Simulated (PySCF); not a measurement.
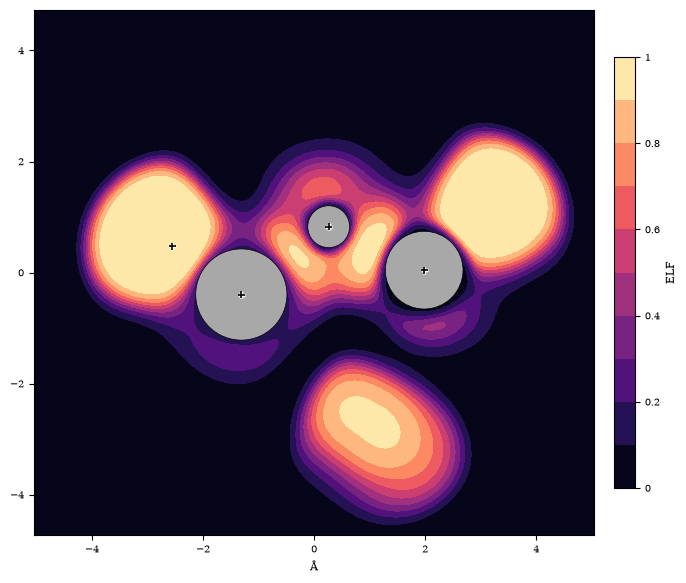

The electron localisation function on a plane through atoms (crosses mark nuclei in the plane; grey discs cover the cores).

These are results of CAM-B3LYP/def2-SVPD, SCF density, gas phase (PySCF), not measurements.

Candidates:
A. C5H8BrNSi
B. C4H8OSSi (SMILES C=C(C=O)[SiH2]SC)
C. C2H7Cl3GeSi (SMILES [Cl][GeH2][CH2][SiH2]C(Cl)Cl)

Question: Which candidate gave the map?

Answer: Candidate C: C2H7Cl3GeSi on the plane of atoms Ge2, C3 and Si4, which holds Ge, C, Si and H. C–Si (1.89 Å): the ELF peaks at about 0.95 between the atoms (a covalent bond). C–Ge (1.99 Å): the ELF peaks at about 0.90 in the valence shell of C, 0.7 Å from its nucleus, and is about 0.70 at the midpoint.

Timing: 3 timed runs behind this (TDDFT CAM-B3LYP/def2-SVPD; inputs of 14 to 16 atoms) took 39 to 52 s of wall time each, on one thread of AMD EPYC 9R45 or Intel Xeon Platinum 8488C. The hosts were shared, so the times are rough.
